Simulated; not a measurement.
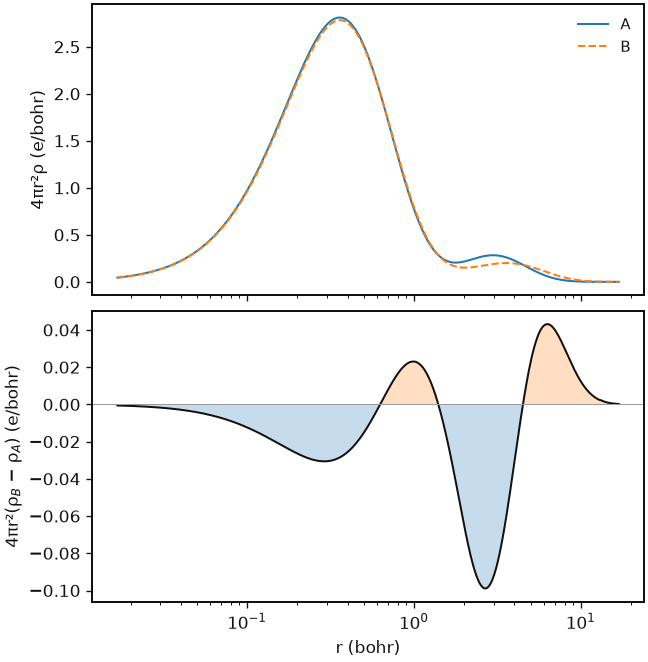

A free Li atom was computed in two configurations: [He] 2p1 (high spin); [He] 2s1 (high spin). Computed with the in-house radial solver: scalar-relativistic Kohn-Sham, BLYP, spin-polarised, spherical densities, finite nucleus.

The plot shows both radial densities and the radial density of run B less that of run A; on the logarithmic r axis, areas aren't charges.

### Assign A and B and describe the change of the density.

A is [He] 2s1 (high spin); B is [He] 2p1 (high spin). B holds 0.19 electrons more than A where the difference is positive (most at r = 6.3 bohr) and 0.19 electrons fewer where it is negative (most at r = 2.7 bohr), with no net change. The energy of B less that of A is 1.87 eV.

Timing: of two timed runs behind this, the shorter took 0.27 s of wall time and the longer 0.46 s, on one thread (processor not recorded).
